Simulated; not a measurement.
```xyz
5
Lattice="3.6492 0.0000 0.0000 -1.8246 3.1603 0.0000 0.0000 0.0000 19.5173" Properties=species:S:1:pos:R:3 pbc="T T T"
Zr    0.0000    0.0000    5.4586
S     0.0000    2.1069    6.9173
S     1.8246    1.0534    4.0001
N     1.8246    0.0000   10.2848
N     1.8246    0.0000   11.3870
```

A point of a scan over the structure, not its minimum; PAW files of the earlier set (soft_1).

These are results of DFT PBE+D3(BJ), scalar-relativistic, plane waves, PAW, not measurements.

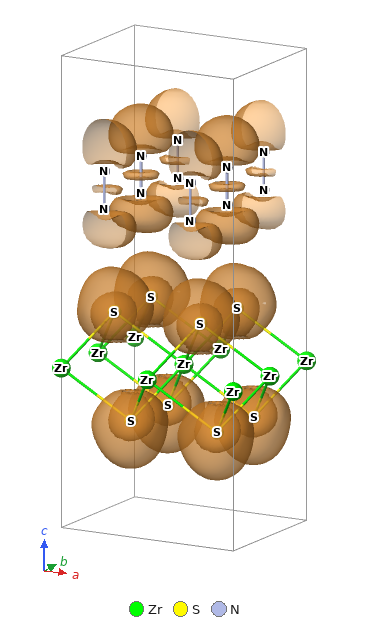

ZrS2N2 (slab). Isosurface of the ELF at 0.8 (orange), seen slightly off an axis. Core shells and regions of very low density are left out. Sticks mark near contacts.

In a PAW calculation such maps are meaningful between the atoms, not at the nuclei.

> Describe the localisation domains.

At this value the surface marks out one region between bonded N–N atoms (shared pairs), two lobes on N, pointing away from the bonds (lone pairs) and two regions wrapped around S (the valence shell of each), counted in one cell of 5 atoms. Counts are for one cell; the picture repeats the cell along the surface. Along the contacts the grid gives the following. N–N (1.10 Å): the ELF peaks at about 0.85 between the atoms (inside overlapping PAW spheres, so only a guide); a short, multiple covalent bond. Zr–S (2.56 Å): the ELF peaks at about 0.85 in the valence shell of S, 0.8 Å from its nucleus, and is about 0.40 at the midpoint.

The PBE+D3(BJ) relaxation behind this (5 atoms in its input) took 1.8 min (wall time) on one thread of Arm Neoverse V2, with a peak memory of 0.44 GiB. Launch command: `dft run input.yaml --threads 1 --pin off --max-ram 3072MiB --backend cpu --events-out ev --progress --plain --runs-dir out`. The host was shared with other jobs. The program was a development build.
